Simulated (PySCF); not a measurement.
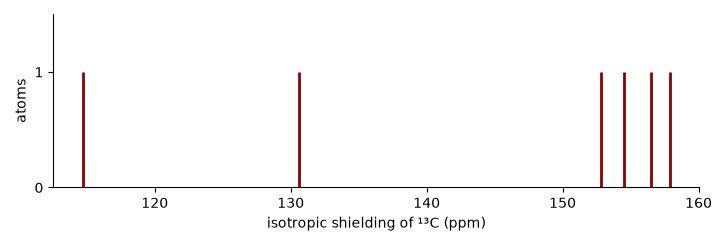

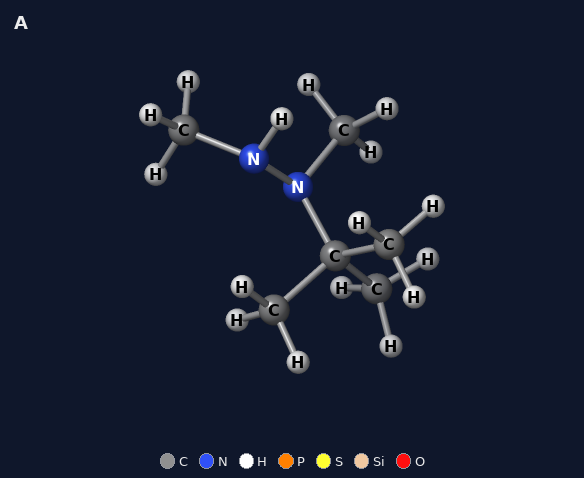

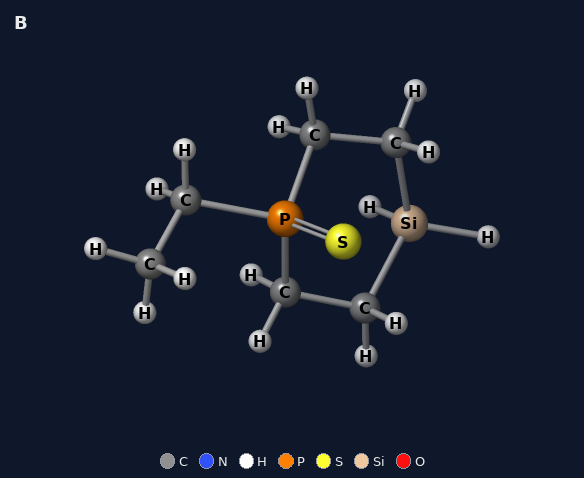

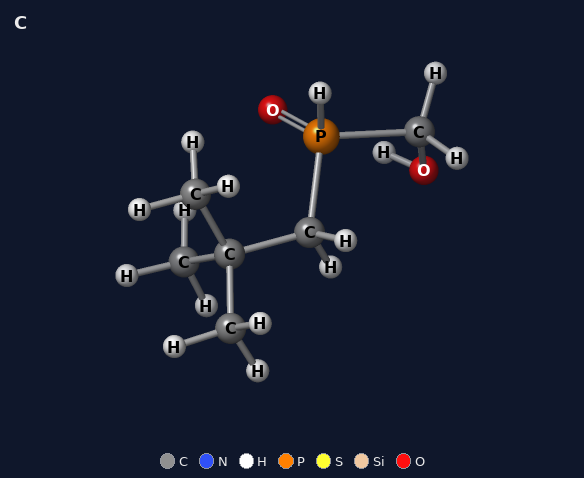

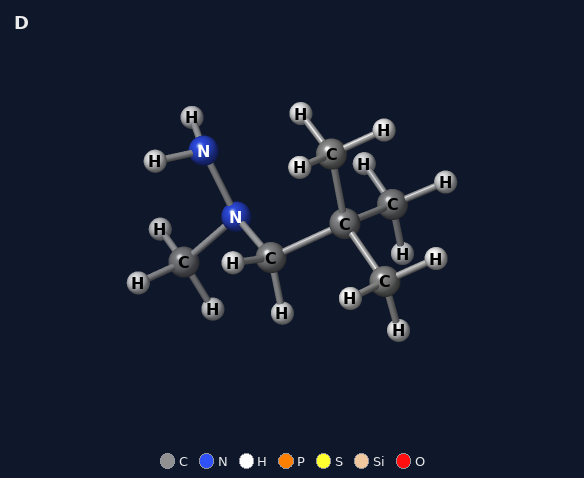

The sticks are computed shieldings of one of the molecules, for one fixed geometry (GFN2-xTB) with near-equal lines merged to their mean. Low shielding means a high chemical shift. Method: GIAO PBE0/pcSseg-1 NMR shielding, non-relativistic, gas phase (PySCF 2.14.0).

Match the spectrum to a structure.

Answer. D, `CN(N)CC(C)(C)C`. Its 6 C atoms give lines at 114.7, 130.6, 152.8, 154.5, 156.5, 157.9 ppm.

The geometry is semi-empirical. Around P, Si such bond lengths and angles can be off by a tenth of an ångström or more and by several degrees, and values that hang on the shape move with them.

Time and hardware: 4 timed runs behind this (PBE0/pcSseg-1 NMR shielding; inputs of 24 atoms) took 91 s to 3.2 min of wall time each, on one thread (processor not recorded).
